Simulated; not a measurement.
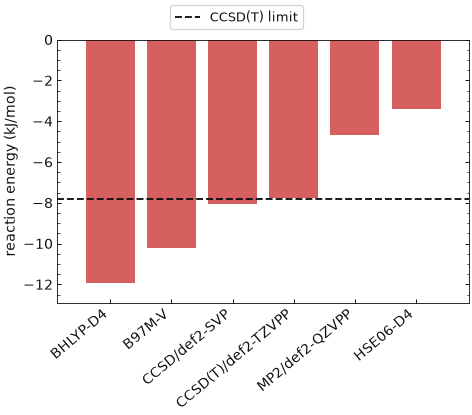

Electronic reaction energy of CH₆NP (CNP) + SiH₃OF (O[SiH2]F) → SiPH₄OF (F[SiH2]OP) + CH₅N (CN) (SMILES in brackets) at several levels (functionals in def2-TZVPP unless a basis is named), isolated molecules at PBE0-D4 triple-zeta geometries, minima by their frequencies, no zero-point or thermal terms. The line is frozen-core CCSD(T) at the basis limit (MP2 extrapolated from triple and quadruple zeta, plus CCSD(T) less MP2 in a smaller set). The distance of CCSD/def2-SVP, CCSD(T)/def2-TZVPP and MP2/def2-QZVPP to the limit includes basis error.

### What do zero-point energy and temperature add?

Zero-point change 1.6 kJ/mol; at 298.15 K and 1 bar the CCSD(T) limit plus thermal terms gives an enthalpy of reaction of −5.2 and a free energy of −7.7 kJ/mol (harmonic PBE0-D4 modes, ideal gas).

### Give the values.

```
             level  kJ/mol  less CCSD(T) limit
          BHLYP-D4   −12.0                −4.1
            B97M-V   −10.2                −2.4
     CCSD/def2-SVP    −8.0                −0.2
CCSD(T)/def2-TZVPP    −7.8                 0.0
    MP2/def2-QZVPP    −4.7                 3.1
          HSE06-D4    −3.4                 4.4
     CCSD(T) limit    −7.8                 0.0
```

Caveats: one conformer of each flexible molecule.
